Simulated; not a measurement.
Single-point calculation, with input and output: PbSe

- system: PbSe (F-43m, 2 atoms in the cell)
- method: independent-particle optics of PBE with spin-orbit coupling bands, plane waves, PAW

The structure was built on a prototype by a generator. The geometry comes from this level: r2SCAN.

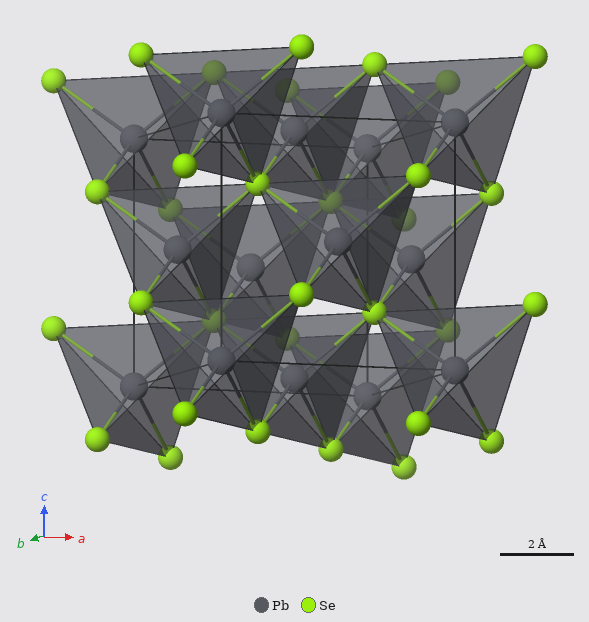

*The structure (polyhedral view of the cell 4 times as large as that of the calculation, set on its symmetry axes, seen at an oblique angle; polyhedra are completed across the faces of the cell). An atom can appear more than once, as a periodic image.*

### Input file
```yaml
crystal:
  lattice:
    - [0.0, 3.42320414, 3.42320414]
    - [3.42320414, 0.0, 3.42320414]
    - [3.42320414, 3.42320414, 0.0]
  atoms:
    - { symbol: Pb, position: [0.0, 0.0, 0.0] }
    - { symbol: Se, position: [0.25, 0.25, 0.25] }
kpoints:
  mp_grid: { grid: [4, 4, 4] }
hamiltonian:
  xc: pbe
scf:
  occupations: { method: fermi_dirac, width: 0.02 }
  n_extra_bands: 24
magnetization:
  noncollinear: true
  spin_orbit: true
output:
  optics: { e_range: [0, 12], de: 0.05, sigma: 0.1, bands: scf }
```

Machine: 4 threads of Arm Neoverse V1, 24 GiB of memory available, shared host.

Command:
```bash
dft run input.yaml --threads 4 --pin off --max-ram 3686MiB --backend cpu --events-out ev --progress --plain --runs-dir out
```

### The program's output
```
scf.n_extra_bands = 24 over 30 filled bands (N_el = 30.0): the run solves 54 bands
Engine: dft, aarch64-unknown-linux-gnu
Pseudopotentials: kind: paw_fr
Pseudopotential: Pb, paw_fr, valence charge 14, recommended cutoff 420 eV (normal), Pb.paw#standard-fr
Pseudopotential: Se, paw_fr, valence charge 16, recommended cutoff 420 eV (normal), Se.paw#standard-fr
Functional definition: PBE
  parameter kappa = 0.804
  parameter beta = 0.06672455060314922
  exchange = pbe_x(kappa = kappa, mu = beta*pi^2/3)
  correlation = pbe_c(beta = beta)
non-collinear run that drives no moment, with spin-orbit: no starting moment large enough to seed its density (crystal.atoms[].spin), no starting occupations that ask for one, no magnetisation constraint and no magnetic field, so the semilocal B_xc is pinned to zero
Crystal: 2 atoms, lattice volume = 80.228 Å³
Basis set: ecut = 420 eV, 1471 PW (Γ)
Bands: 54, of which v1, the nominal top of the filled ones, is band 30 counted from 1 (29 counted from 0)
Symmetry: 24 space group operations + 24 with time reversal
Magnetic group: BNS 216.75 (UNI 1577), of the structure as read, at distance tolerance 4.3e-5 Å
k-points: 8 of 64 (time reversal used)
Projection manifold: j_resolved (fully-relativistic pseudo-atomic orbitals)
Non-local potential: Pb, projectors of the file, l = 0: 2, l = 1: 4, l = 2: 4, l = 3: 4
Non-local potential: Se, projectors of the file, l = 0: 2, l = 1: 4, l = 2: 6, l = 3: 2
PAW form: soft (Blöchl's): semilocal exchange-correlation on the pseudo side does not see the compensation charge
PAW one-centre angular grid: Pb, 590 points (default); XC on 96 Gauss nodes
PAW one-centre angular grid: Se, 590 points (default); XC on 96 Gauss nodes
Initial density: superposition of atomic densities (chi_scale 0.1, normalization cell, long waves kept (reshape's long-wave potential 0.00 eV rms))
Initial wavefunctions: pseudopotential atomic-orbital guess
Functional: x = pbe(κ = 0.804, μ = 0.2195149727645171), c = pbe(β = 0.06672455060314922)
SCF iter   1: F=—  HF=-17415.102564 eV  |F-HF|=—  |Δ(HF+E_count)|=         —  Δρ=1.94e-2  dr2=6.05e-1  dr2_m=0.00e0 (ungated)  ethr=3.10e-3  |M|=0.00e0 ∫|m|=0.00e0 μB  |m|>n=0.0e0 m-floor=0.0e0 τ_xc=0.0e0  β_m=0.30  ⟨swp⟩=8.4  Hψ=2908  notcnv=0  defer=68
preconditioner: auto → none  [insulator: Δε(μ)=0.812 eV  Ē_g=19.568 eV  σ=0.020 eV  W_gap=1.00  n_scr=14 (ndim 8)  ℏωp=18.5 eV  f_vac=0.152  D(μ)=0.00/eV (n_scr^D=0)  ε∞_Penn≈1.9]
SCF iter   2: F=—  HF=-17414.971435 eV  |F-HF|=—  |Δ(HF+E_count)|=   1.31e-1  Δρ=9.60e-3  dr2=9.44e-2  dr2_m=0.00e0 (ungated)  ethr=2.02e-3  |M|=0.00e0 ∫|m|=0.00e0 μB  |m|>n=0.0e0 m-floor=0.0e0 τ_xc=0.0e0  β_m=0.37  ⟨swp⟩=2.0  Hψ=555  notcnv=0  defer=135
SCF iter   3: F=—  HF=-17414.962426 eV  |F-HF|=—  |Δ(HF+E_count)|=   9.01e-3  Δρ=4.76e-3  dr2=1.96e-2  dr2_m=0.00e0 (ungated)  ethr=3.15e-4  |M|=0.00e0 ∫|m|=0.00e0 μB  |m|>n=0.0e0 m-floor=0.0e0 τ_xc=0.0e0  β_m=0.51  ⟨swp⟩=2.1  Hψ=356  notcnv=0  defer=138
SCF iter   4: F=—  HF=-17414.964090 eV  |F-HF|=—  |Δ(HF+E_count)|=   1.66e-3  Δρ=7.54e-4  dr2=3.06e-4  dr2_m=0.00e0 (ungated)  ethr=6.52e-5  |M|=0.00e0 ∫|m|=0.00e0 μB  |m|>n=0.0e0 m-floor=0.0e0 τ_xc=0.0e0  β_m=0.59  ⟨swp⟩=2.6  Hψ=446  notcnv=0  defer=138
SCF iter   5: F=—  HF=-17414.964308 eV  |F-HF|=—  |Δ(HF+E_count)|=   2.18e-4  Δρ=1.45e-4  dr2=8.78e-6  dr2_m=0.00e0 (ungated)  ethr=1.02e-6  |M|=0.00e0 ∫|m|=0.00e0 μB  |m|>n=0.0e0 m-floor=0.0e0 τ_xc=0.0e0  β_m=0.79  ⟨swp⟩=3.0  Hψ=579  notcnv=0  defer=138
SCF iter   6: F=—  HF=-17414.964331 eV  |F-HF|=—  |Δ(HF+E_count)|=   2.25e-5  Δρ=1.75e-5  dr2=2.37e-7  dr2_m=0.00e0 (ungated)  ethr=2.93e-8  |M|=0.00e0 ∫|m|=0.00e0 μB  |m|>n=0.0e0 m-floor=0.0e0 τ_xc=0.0e0  β_m=0.69  ⟨swp⟩=2.0  Hψ=374  notcnv=0  defer=138
SCF iter   7: F=—  HF=-17414.964345 eV  |F-HF|=—  |Δ(HF+E_count)|=   1.47e-5  Δρ=5.14e-6  dr2=1.92e-8  dr2_m=0.00e0 (ungated)  ethr=7.89e-10  |M|=0.00e0 ∫|m|=0.00e0 μB  |m|>n=0.0e0 m-floor=0.0e0 τ_xc=0.0e0  β_m=0.69  ⟨swp⟩=2.0  Hψ=586  notcnv=0  defer=138
SCF iter   8: F=—  HF=-17414.964345 eV  |F-HF|=—  |Δ(HF+E_count)|=   2.41e-8  Δρ=1.50e-6  dr2=1.07e-9  dr2_m=0.00e0 (ungated)  ethr=6.40e-11  |M|=0.00e0 ∫|m|=0.00e0 μB  |m|>n=0.0e0 m-floor=0.0e0 τ_xc=0.0e0  β_m=0.81  ⟨swp⟩=2.0  Hψ=454  notcnv=0  defer=138
SCF iter   9: F=—  HF=-17414.964345 eV  |F-HF|=—  |Δ(HF+E_count)|=   3.91e-9  Δρ=1.76e-7  dr2=2.33e-11  dr2_m=0.00e0 (ungated)  ethr=3.58e-12  |M|=0.00e0 ∫|m|=0.00e0 μB  |m|>n=0.0e0 m-floor=0.0e0 τ_xc=0.0e0  β_m=0.88  ⟨swp⟩=2.1  Hψ=394  notcnv=0  defer=138
SCF iter  10: F=-17414.964345 eV  HF=-17414.964345 eV  |F-HF|=3.64e-12  |Δ(HF+E_count)|=  1.24e-10  Δρ=2.14e-8  dr2=3.26e-13  dr2_m=0.00e0 (ungated)  ethr=1.00e-12  |M|=0.00e0 ∫|m|=0.00e0 μB  |m|>n=0.0e0 m-floor=0.0e0 τ_xc=0.0e0  ⟨swp⟩=13.8  Hψ=2462  notcnv=0
SCF 1 converged in 10 iterations: F = -17414.964345 eV  dr2 = 3.26e-13
  greatest PAW one-centre occupation: 0.999 electrons in one spin orbital (limit 2), on the Se atom at site 1 (counted from 0), in its partial waves of l = 2
```

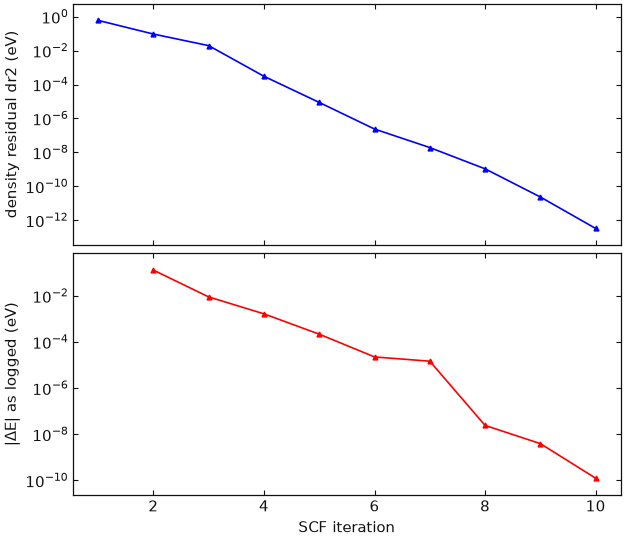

*Convergence of the self-consistent field: density residual dr2 and size of the energy change against the SCF iteration.*

The residual falls at every step.

```
Optics k sum: 0 of 8 k-points
Optics k sum: 1 of 8 k-points
Optics k sum: 2 of 8 k-points
Optics k sum: 3 of 8 k-points
Optics k sum: 4 of 8 k-points
Optics k sum: 5 of 8 k-points
Optics k sum: 6 of 8 k-points
Optics k sum: 7 of 8 k-points
Optics k sum: 8 of 8 k-points
Optics k sum: 0 of 8 k-points
Optics k sum: 1 of 8 k-points
Optics k sum: 2 of 8 k-points
Optics k sum: 3 of 8 k-points
Optics k sum: 4 of 8 k-points
Optics k sum: 5 of 8 k-points
Optics k sum: 6 of 8 k-points
Optics k sum: 7 of 8 k-points
Optics k sum: 8 of 8 k-points
Optics k sum: 0 of 8 k-points
Optics k sum: 1 of 8 k-points
Optics k sum: 2 of 8 k-points
Optics k sum: 3 of 8 k-points
Optics k sum: 4 of 8 k-points
Optics k sum: 5 of 8 k-points
Optics k sum: 6 of 8 k-points
Optics k sum: 7 of 8 k-points
Optics k sum: 8 of 8 k-points
SCF converged after 10 iterations
Magnetization: |M| = 0.0000 μB,  M = (+0.0000, +0.0000, +0.0000) μB
Absolute magnetization: 0.0000 μB (∫|m|)
  site 0: m = (+0.0000, +0.0000, +0.0000) μB, |m| = 0.0000 μB  (R = 1.22 Å)
  site 1: m = (+0.0000, +0.0000, +0.0000) μB, |m| = 0.0000 μB  (R = 1.22 Å)
Free energy (F): -17414.964345 eV
Harris-Foulkes:  -17414.964345 eV  (|F-HF|=3.64e-12)
Internal energy: -17414.964345 eV  (E = F + TS)
E sigma→0 (E₀):  -17414.964345 eV
Entropy (-TS):   -0.000001 eV (-0.000 meV/atom)
Fermi energy:    5.481507 eV
--- Per-component energies (eV) ---
  E_band       = -534.108047
  E_kinetic    = 406.044857
  E_local      = -4326.219824  (includes V_loc(G=0)·N_el)
  E_nonlocal   = -245.296022
  E_hartree    = 1987.253798
  E_xc         = -325.006678
  E_vxc        = -230.391438  (∫ρ·V_xc dr)
  E_paw        = -12354.593452  (= ΣΔE_a)
  E_vpaw       = -112.752638  (= ΣTr[D̂ρ^β])
  E_aug_tail   = -0.000554  (compensation charges beyond the density's cutoff)
  E_ewald      = -2557.146470
  E_smearing   = -0.000001  (= −TS)
  E_closure    = 0.000000  (closes the sum)
  Σ components = -17414.964345   (vs F -17414.964345, Δ=0.00e0)
--- Band table (eV; the first three rows and the last of 8) ---
  k-point 0: bands = ["-42.4245", "-42.4245", "-42.4245", "-42.4245", "-41.5314", "-41.5314", "-41.5306", "-41.5306", "-41.5306", "-41.5306", "-12.9798", "-12.9798", "-12.9798", "-12.9798", "-10.4303", "-10.4303", "-10.4057", "-10.4057", "-10.4057", "-10.4057", "-7.6806", "-7.6806", "-1.1341", "-1.1341", "3.0887", "3.0887", "3.6378", "3.6378", "3.6378", "3.6378", "6.1144", "6.1144", "7.7703", "7.7703", "7.7703", "7.7703", "9.9151", "9.9151", "13.4037", "13.4037", "13.4037", "13.4037", "14.1742", "14.1742", "14.2423", "14.2423", "14.2423", "14.2423", "16.1627", "16.1627", "20.0701", "20.0701", "21.2100", "21.2100"]
  k-point 1: bands = ["-42.4245", "-42.4245", "-42.4245", "-42.4245", "-41.5314", "-41.5314", "-41.5306", "-41.5306", "-41.5306", "-41.5306", "-12.9804", "-12.9804", "-12.9798", "-12.9783", "-10.4364", "-10.4364", "-10.4126", "-10.4126", "-10.4019", "-10.3990", "-7.4159", "-7.4159", "-1.8958", "-1.8958", "2.8965", "2.8965", "3.3628", "3.3766", "3.3941", "3.3941", "6.7670", "6.7670", "7.8610", "7.8610", "8.2059", "8.2111", "11.5546", "11.5546", "12.5550", "12.5753", "12.5753", "12.6478", "13.6985", "13.6985", "16.8003", "16.8003", "16.8517", "16.9289", "17.0368", "17.0368", "18.0477", "18.0477", "18.2955", "18.3420"]
  k-point 2: bands = ["-42.4245", "-42.4245", "-42.4245", "-42.4245", "-41.5314", "-41.5314", "-41.5306", "-41.5306", "-41.5306", "-41.5306", "-12.9810", "-12.9810", "-12.9784", "-12.9784", "-10.4452", "-10.4452", "-10.4159", "-10.4159", "-10.3952", "-10.3952", "-7.0970", "-7.0970", "-2.6245", "-2.6245", "2.6649", "2.6649", "3.1173", "3.1173", "3.1470", "3.1470", "7.3487", "7.3487", "8.4431", "8.4431", "8.8909", "8.8909", "11.7228", "11.7228", "12.8925", "12.8925", "13.5985", "13.5985", "13.6772", "13.6772", "15.2135", "15.2135", "15.2848", "15.2848", "18.3086", "18.3086", "19.9596", "19.9596", "20.3607", "20.3607"]
  k-point 7: bands = ["-42.4245", "-42.4245", "-42.4245", "-42.4245", "-41.5314", "-41.5314", "-41.5306", "-41.5306", "-41.5306", "-41.5306", "-12.9917", "-12.9807", "-12.9740", "-12.9719", "-10.4792", "-10.4308", "-10.4119", "-10.4028", "-10.3978", "-10.3960", "-6.8729", "-6.8680", "-2.9605", "-2.9414", "1.7400", "2.0156", "2.0320", "2.2104", "5.0192", "5.2549", "6.5167", "7.6371", "7.8159", "8.0490", "9.5953", "9.7977", "10.9195", "11.1106", "13.0416", "13.7996", "14.3969", "14.4217", "14.4413", "14.5799", "16.9991", "17.1366", "17.4739", "17.6588", "17.6675", "17.9577", "18.0002", "18.0142", "18.7701", "18.9130"]
```

### File optics_head.txt
```
# E[eV]	eps2_xx	eps2_yy	eps2_zz	eps2_xy	eps2_xz	eps2_yz	eps1_xx	eps1_yy	eps1_zz	eps1_xy	eps1_xz	eps1_yz	loss_summed_bands_xx	loss_summed_bands_yy	loss_summed_bands_zz
# format = dft-optics/6
# eps_inf(xx yy zz) = 10.463472 10.463472 10.463472
# eps_inf_bands = summed_by_request
# eps_inf_summed_bands(xx yy zz) = 10.463472 10.463472 10.463472
# k_sum = mesh_cells
# eps2_relative_error = 0.0033
# eps_inf_relative_error = 0.0037
# f_sum_n_eff(xx yy zz) = 11.847126 11.847126 11.847126 of n_electrons = 30.000000
# f_sum_n_eff_momentum_only(xx yy zz) = 9.795429 9.795429 9.795429
# loss_f_sum_n_eff(xx yy zz) = 11.846815 11.846815 11.846815
# perfect_screening_sum(xx yy zz) = 0.904429 0.904429 0.904429
# perfect_screening_sum_on_rows(xx yy zz) = 0.904429 0.904429 0.904429
# the maxima of the summed bands' own loss function (the loss_summed_bands columns) are measured between the rows too: peak_sampling_summed_bands says what part of their heights the rows count for, and missed_extrema_summed_bands lists those of which they count for under four fifths, the half width
# peak_sampling_summed_bands_xx(least_part_sampled least_sampled_at_ev n_extrema n_missed) = 9.902937e-1 7.779045413019145 13 0
# peak_sampling_summed_bands_yy(least_part_sampled least_sampled_at_ev n_extrema n_missed) = 9.902937e-1 7.779045413019143 13 0
# peak_sampling_summed_bands_zz(least_part_sampled least_sampled_at_ev n_extrema n_missed) = 9.902937e-1 7.7790454130191415 13 0
# n_bands = 54
# the loss_summed_bands columns' heights are not shown to be converged in n_bands (the SCF's count)
# valid_up_to_ev = 12.223171
# least_direct_gap_ev = 1.084164e0 at k(fractional) = 0.000000 -0.500000 -0.500000, k_point = 6, channel = 0, bands = 29 30 (counted from 0)
# evaluated_top_ev = 64.150000
# all_electron_strengths = true
```

### Key numbers

- outcome: converged
- space group (tolerance 0.01 Å): F-43m (216)
- electrons treated: 30
- free energy: −17414.9643 eV
- Fermi energy: 5.482 eV
- band gap: 0.45 eV
- net moment of the cell: 0.00 μB
- integrated absolute moment: 0.00 μB
- wall time: 22 s (CPU time 78 s)
- peak memory: 0.78 GiB
